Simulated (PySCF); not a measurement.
# BCl2 (SMILES Cl[B]Cl): U-r2SCAN/def2-TZVP

Aim: the energy change on altering one bond length of BCl2 at U-r2SCAN/def2-TZVP, from 2 runs. Input form: a Python script.

The calculation is run with PySCF 2.14.0.

2 further runs of the same task are left out: 2 set aside as unsound or not needed. Runs told in other sessions of the task aren't counted.

### 1 Starting point

BCl2 has 3 atoms, charge 0, and is taken as a doublet. As SMILES, `Cl[B]Cl`. The coordinates come from a PBE0-D4/def2-TZVP relaxation.

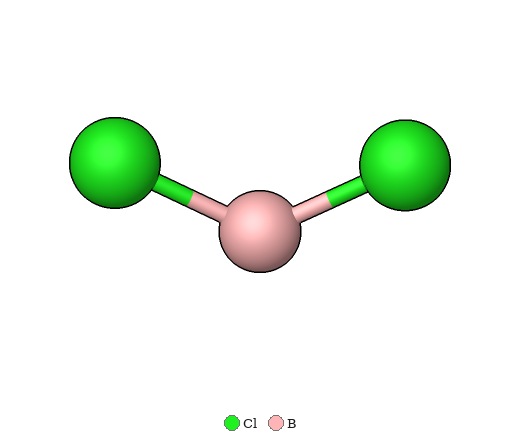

Viewed from a chosen angle; chlorine green, boron pink.

### 2 The energy at U-r2SCAN/def2-TZVP

calc.py

```python
from pyscf import gto, dft

mol = gto.Mole()
mol.atom = '''
Cl       0.371500      -1.525600       0.030000
B       -0.463900      -0.050300      -0.256900
Cl       0.081500       1.511100       0.213700
'''
mol.spin = 1
mol.charge = 0
mol.verbose = 3
mol.basis = 'def2-tzvp'
mol.max_memory = 1860
mol.build()

ks = dft.UKS(mol, xc='r2scan')
ks.grids.level = 5
ks.conv_tol = 1e-10
ks.kernel()
if not ks.converged:
    ks = ks.newton().run(ks.mo_coeff, ks.mo_occ)

energy = ks.e_tot
print('E = %.10f Eh' % energy)
```

On the command line:

```sh
$ OMP_NUM_THREADS=1 python calc.py
```

Standard output:

```text
converged SCF energy = -945.214488810576  <S^2> = 0.75455434  2S+1 = 2.0045492
E = -945.2144888106 Eh
```

Run time: 49 s. Hardware: 1 thread of Arm Neoverse V1, shared host; peak memory 0.58 GiB.

### 3 The distorted shape

job.py

```python
from pyscf import gto, dft

mol = gto.Mole()
mol.atom = '''
Cl     0.186731    -4.358200    -0.387938
B     -1.391946    -1.570287    -0.930101
Cl     0.154013     2.855565     0.403834
'''
mol.basis = 'def2-tzvp'
mol.unit = 'bohr'
mol.max_memory = 1860
mol.spin = 1
mol.verbose = 4
mol.build()

ks = dft.UKS(mol, xc='r2scan')
ks.conv_tol = 1e-10
ks.grids.level = 5
ks.kernel()
if not ks.converged:
    ks = ks.newton().run(ks.mo_coeff, ks.mo_occ)

e_tot = ks.e_tot
print('Final energy', e_tot)
```

On the command line:

```sh
$ OMP_NUM_THREADS=1 python job.py
```

Standard output:

```text
PySCF version 2.14.0

[INPUT] num. atoms = 3
[INPUT] num. electrons = 39
[INPUT] charge = 0
[INPUT] spin (= nelec alpha-beta = 2S) = 1
[INPUT] symmetry False subgroup None
[INPUT] Mole.unit = bohr
[INPUT] Symbol           X                Y                Z      unit          X                Y                Z       unit  Magmom
[INPUT]  1 Cl     0.098813789772  -2.306260120632  -0.205287948850 AA    0.186731000000  -4.358200000000  -0.387938000000 Bohr   0.0
[INPUT]  2 B     -0.736586102031  -0.830960095004  -0.492188253054 AA   -1.391946000000  -1.570287000000  -0.930101000000 Bohr   0.0
[INPUT]  3 Cl     0.081500169785   1.511099922301   0.213699749795 AA    0.154013000000   2.855565000000   0.403834000000 Bohr   0.0

nuclear repulsion = 83.4202528271168
number of shells = 37
number of NR pGTOs = 172
number of NR cGTOs = 105
basis = def2-tzvp
ecp = {}

[... 37 lines left out ...]
WARN: HOMO -0.220049607881368 >= LUMO -0.220049607881361
[... 66 lines left out ...]
converged SCF energy = -945.125969569863  <S^2> = 0.77573475  2S+1 = 2.0255713
Final energy -945.125969569863
```

Wall time 66 s (1 thread of Arm Neoverse V1, shared host); peak memory 0.58 GiB.

### 4 What came out

Level: U-r2SCAN/def2-TZVP.

| quantity | value |
| --- | --- |
| first shape: total energy | -945.21449 Eh |
| first shape: dipole moment | 0.31 D |
| first shape: HOMO energy (highest over α and β) | -5.53 eV |
| first shape: LUMO energy (lowest over α and β) | -2.75 eV |
| first shape: ⟨S²⟩ | 0.755 |
| distorted shape: total energy | -945.12597 Eh |
| distorted shape: dipole moment | 4.30 D |
| distorted shape: HOMO energy (highest over α and β) | -7.03 eV |
| distorted shape: LUMO energy (lowest over α and β) | -4.90 eV |
| distorted shape: ⟨S²⟩ | 0.776 |
| energy change with the B2–Cl3 bond stretched from 1.720 to 2.579 Å | 2.409 eV |

With the B2–Cl3 bond stretched from 1.720 to 2.579 Å the energy rises by 2.41 eV (56 kcal/mol). The first shape isn't relaxed at this level, so the change isn't measured from a minimum.
